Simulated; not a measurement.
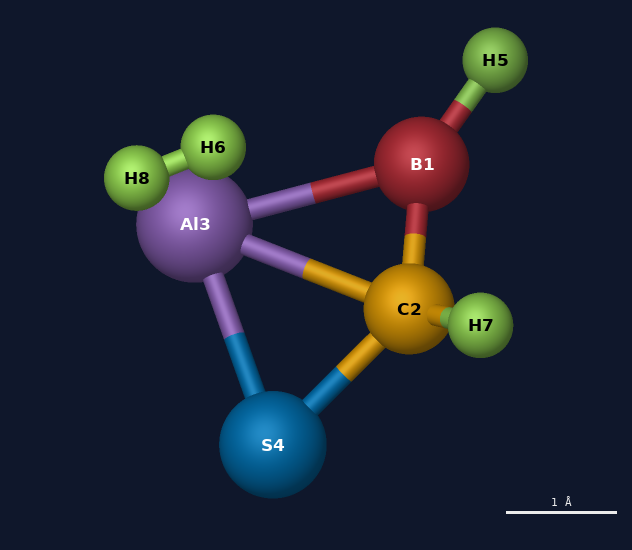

Computed geometry: PBE0-D4/def2-TZVP optimisation. No frequency run is at hand to confirm it as a minimum.

List the bonds and their lengths.

| bond | length (Å) |
| --- | --- |
| B1–C2 | 1.436 |
| B1–Al3 | 2.156 |
| B1–H5 | 1.181 |
| C2–Al3 | 2.213 |
| C2–S4 | 1.771 |
| C2–H7 | 1.096 |
| Al3–S4 | 2.202 |
| H6–H8 | 0.758 |

Cost: the PBE0-D4/def2-TZVP run behind this (8 atoms in its input) needed 91 s on 2 threads of Arm Neoverse V2. The host was shared, and the program was a development build.
